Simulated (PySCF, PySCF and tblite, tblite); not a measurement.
# dimethyl-n-propylamine (C₅H₁₃N): a path driven as pyramidal inversion, and NMR exchange, part 2 of 2

PySCF and tblite. Atoms count from 0.

### Step 8. Shieldings, end: PBE0/pcSseg-1 in chloroform

Job settings and geometry (Å):

```
{"job": {"kind": "nmr", "xc": "PBE0", "basis": "pcSseg-1", "solvent": "chloroform", "pop": false}, "charge": 0, "multiplicity": 1}
C      1.998465     1.021063    -0.459107
C      1.363996    -0.283941     0.009465
C      0.218041    -0.770897    -0.904700
N     -1.138386    -0.446280    -0.509026
C     -1.429211     0.968363    -0.462997
C     -1.584364    -1.125684     0.685770
H      2.814503     1.303232     0.203780
H      2.400578     0.905496    -1.463735
H      1.274569     1.831342    -0.472327
H      0.988211    -0.162018     1.027104
H      2.137795    -1.053677     0.042064
H      0.365752    -0.364129    -1.909718
H      0.259307    -1.861077    -0.982275
H     -1.096710     1.431746    -1.390336
H     -2.508985     1.099337    -0.379531
H     -0.957526     1.487114     0.385579
H     -2.662197    -0.990677     0.780558
H     -1.113412    -0.756151     1.610455
H     -1.375279    -2.190239     0.592508
```

The log of the run:

```text
coarse grid: 14552 points
cycle   1  E = -252.6724993506  dE =  4.058e-01  |g| = 3.847e-01  |ddm| = 3.541e+00
cycle   2  E = -252.6701155922  dE =  2.384e-03  |g| = 4.096e-01  |ddm| = 7.730e-01
cycle   3  E = -252.7135439867  dE = -4.343e-02  |g| = 4.168e-02  |ddm| = 3.979e-01
cycle   4  E = -252.7138153591  dE = -2.714e-04  |g| = 1.899e-02  |ddm| = 4.193e-02
cycle   5  E = -252.7138804179  dE = -6.506e-05  |g| = 6.037e-03  |ddm| = 1.861e-02
cycle   6  E = -252.7138876233  dE = -7.205e-06  |g| = 8.566e-04  |ddm| = 5.518e-03
final grid: 136872 points
cycle   7  E = -252.7494947170  dE = -4.438e-05  |g| = 9.387e-03  |ddm| = 2.845e-02
cycle   8  E = -252.7494889662  dE =  5.751e-06  |g| = 1.057e-02  |ddm| = 1.745e-02
cycle   9  E = -252.7495176998  dE = -2.873e-05  |g| = 5.149e-04  |ddm| = 9.165e-03
cycle  10  E = -252.7495177453  dE = -4.545e-08  |g| = 2.256e-04  |ddm| = 5.477e-04
cycle  11  E = -252.7495177549  dE = -9.635e-09  |g| = 4.832e-05  |ddm| = 1.831e-04
cycle  12  E = -252.7495177554  dE = -4.400e-10  |g| = 1.584e-05  |ddm| = 6.166e-05
converged SCF energy = -252.7495177554

GIAO shielding tensors (ppm)
atom      isotropic    diamagn.    paramagn.     s11        s22        s33       span
  0 C      168.283     247.683     -79.400    154.028    163.968    186.853     32.825
  1 C      170.872     249.830     -78.958    159.648    172.782    180.186     20.538
  2 C      124.830     246.621    -121.791    105.530    116.442    152.518     46.987
  3 N      234.280     323.443     -89.162    190.992    253.686    258.163     67.170
  4 C      142.025     248.327    -106.302    120.938    124.183    180.953     60.015
  5 C      142.977     247.457    -104.479    117.012    125.839    186.081     69.068
  6 H       30.551      28.892       1.660     25.894     27.613     38.147     12.252
  7 H       30.833      29.831       1.002     27.093     28.529     36.877      9.784
  8 H       30.645      31.377      -0.732     25.761     31.164     35.009      9.248
  9 H       29.895      32.995      -3.100     25.169     30.849     33.668      8.498
 10 H       30.770      31.650      -0.880     24.877     29.754     37.680     12.803
 11 H       29.074      32.445      -3.371     24.055     29.583     33.583      9.528
 12 H       28.587      32.164      -3.578     23.092     29.050     33.617     10.525
 13 H       29.256      31.210      -1.955     25.705     26.931     35.130      9.424
 14 H       29.233      30.194      -0.961     24.801     26.882     36.016     11.215
 15 H       29.378      31.926      -2.548     25.053     28.773     34.307      9.254
 16 H       29.291      29.771      -0.480     25.071     26.678     36.124     11.053
 17 H       29.348      31.160      -1.812     25.153     28.347     34.544      9.392
 18 H       29.506      30.493      -0.986     25.462     26.655     36.402     10.940
```

It took 28 s on 1 thread of Intel Xeon Platinum 8375C at 2.90GHz, shared host; peak memory 0.99 GiB.

This run: HOMO -5.83 eV, LUMO 1.52 eV; dipole 0.79 D.

### Step 9. The path in numbers

Job settings and geometry (Å):

```
{"job": {"smiles": "CCCN(C)C", "charge": 0, "mult": 1, "motion": "inversion", "what": "nitrogen", "atoms": [3], "drives": [{"terms": [["t", [5, 2, 4, 3], 0.3333333333333333], ["t", [2, 4, 5, 3], 0.3333333333333333], ["t", [4, 5, 2, 3], 0.3333333333333333]], "neg": true, "n": 8}], "study": "path", "level": {"kind": "nmr", "xc": "PBE0", "basis": "pcSseg-1", "solvent": "chloroform"}, "fields": [250, 400, 800], "first": 2, "seed": 366, "kind": "path"}, "charge": 0, "multiplicity": 1}
C      2.169179     0.653101     0.049473
C      1.524063    -0.681274    -0.300537
C      0.154039    -0.483944    -0.950550
N     -0.757673     0.273702    -0.108061
C     -1.849051     0.835861    -0.874439
C     -1.259940    -0.508586     1.001125
H      3.121539     0.499765     0.551697
H      2.342783     1.238258    -0.850662
H      1.510331     1.218045     0.702658
H      1.429729    -1.289674     0.600058
H      2.157865    -1.230041    -1.000928
H      0.295285     0.083526    -1.874232
H     -0.271144    -1.468223    -1.221947
H     -1.447906     1.482843    -1.653438
H     -2.482100     0.067184    -1.347223
H     -2.473082     1.437530    -0.214526
H     -1.837387    -1.388567     0.671349
H     -1.905526     0.118703     1.614605
H     -0.430809    -0.848959     1.616986
```

The log of the run:

```text
stationary points (kcal/mol above the start)
  n  kind          group   xTB      DFT    lowest mode
  0  minimum      C1       0.00     0.00      46.9
  1  saddle       C1       5.29     6.17    -249.5
  2  minimum      C1       1.36     3.21      57.0

GFN2-xTB energies: T/K, barrier G, reaction G (kcal/mol), k forward, k back (1/s)
 150.00     4.17     1.54   2.66e+06   4.69e+08
 200.00     4.12     1.56   1.31e+08   6.55e+09
 250.00     4.09     1.57   1.39e+09   3.26e+10
 298.15     4.07     1.58   6.44e+09   9.29e+10
 350.00     4.07     1.59   2.11e+10   2.08e+11
 400.00     4.07     1.60   4.96e+10   3.72e+11
 500.00     4.12     1.62   1.64e+11   8.37e+11

PBE0/pcSseg-1 + D3(BJ), IEF-PCM chloroform energies: T/K, barrier G, reaction G (kcal/mol), k forward, k back (1/s)
 150.00     5.04     3.38    1.4e+05   1.18e+10
 200.00     5.00     3.40   1.43e+07   7.38e+10
 250.00     4.97     3.41   2.37e+08   2.27e+11
 298.15     4.95     3.42   1.46e+09   4.72e+11
 350.00     4.94     3.43   5.97e+09   8.32e+11
 400.00     4.95     3.44   1.64e+10   1.25e+12
 500.00     5.00     3.46   6.78e+10   2.21e+12
```

Barriers by level (kcal/mol; entropies in cal/(mol K)). Zero-point and thermal terms come from xTB in every row. ΔG‡ leaves symmetry out; the rate counts one path; effective ΔG‡, where given, is the barrier that would give that rate by Eyring's equation alone:

```tsv
level	ΔE‡	with zero-point	ΔH‡	ΔS‡	ΔG‡ (298 K)	ΔE of reaction	k at 298 K (1/s)	effective ΔG‡
GFN2-xTB	5.29	4.28	4.27	0.7	4.07	1.36	6.4e+09	4.07
PBE0/pcSseg-1 + D3(BJ), IEF-PCM chloroform	6.17	5.16	5.15	0.7	4.95	3.21	1.5e+09	4.95
```

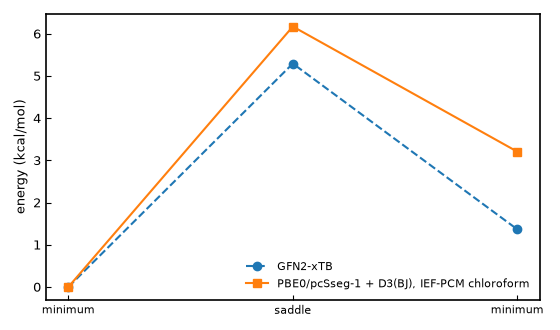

The xTB stationary points, at both levels.

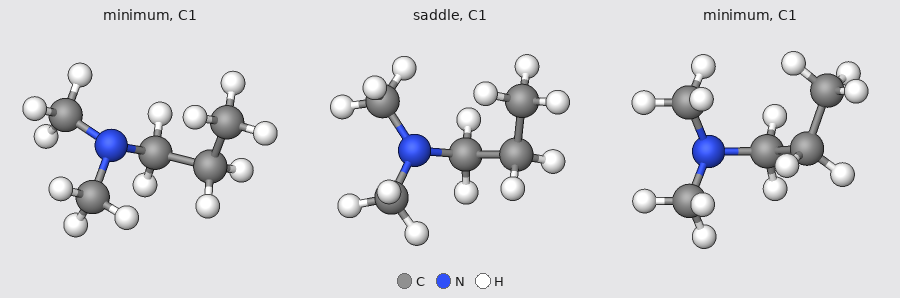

The stationary points in order.

Sites that the driver pairs across this motion, and where their lines would merge (no couplings; faster rotations, inversion at nitrogen or exchange between molecules can average them sooner):

```tsv
nucleus	sites: shielding (ppm)	proton frequency (MHz)	spread (Hz)	coalescence (K)	lines at 298 K
$^{13}$C	C1: 163.1; C1 (end): 170.9	800	1560	not given	–
$^{13}$C	C0: 174.1; C0 (end): 168.3	800	1160	not given	–
$^{13}$C	C4: 137.0; C4 (end): 142.0	800	1004	not given	–
$^{1}$H	H12: 29.59; H12 (end): 28.59	800	806	not given	–
$^{15}$N	N3: 229.8; N3 (end): 234.3	800	361	not given	–
$^{1}$H	H10: 30.42; H10 (end): 30.77	800	282	not given	–
$^{1}$H	H11: 29.42; H11 (end): 29.07	800	278	not given	–
$^{13}$C	C5: 144.2; C5 (end): 143.0	800	254	not given	–
```

A dash: the driver gave no coalescence for this row (it judged the minor form too scarce).

Rows that set an atom against itself at the end compare its shielding in the two forms.

### Step 10. Results

This closing draws on all 2 parts.

| quantity | value |
| --- | --- |
| barrier (PBE0/pcSseg-1 + D3(BJ), IEF-PCM chloroform) | ΔE‡ 6.2, ΔG‡(298 K) 5.0 kcal/mol |
| barrier (GFN2-xTB) | ΔE‡ 5.3 kcal/mol |
| rate at 298 K | 1.5e+09 s⁻¹ |
| end of the path | 3.2 kcal/mol from the start |

What this shows: DFT puts the top 6.2 kcal/mol above the start (xTB: 5.3); the rate from the DFT barrier is 1.5e+09 s⁻¹ at 298 K. An error of 1.4 kcal/mol changes that rate tenfold.
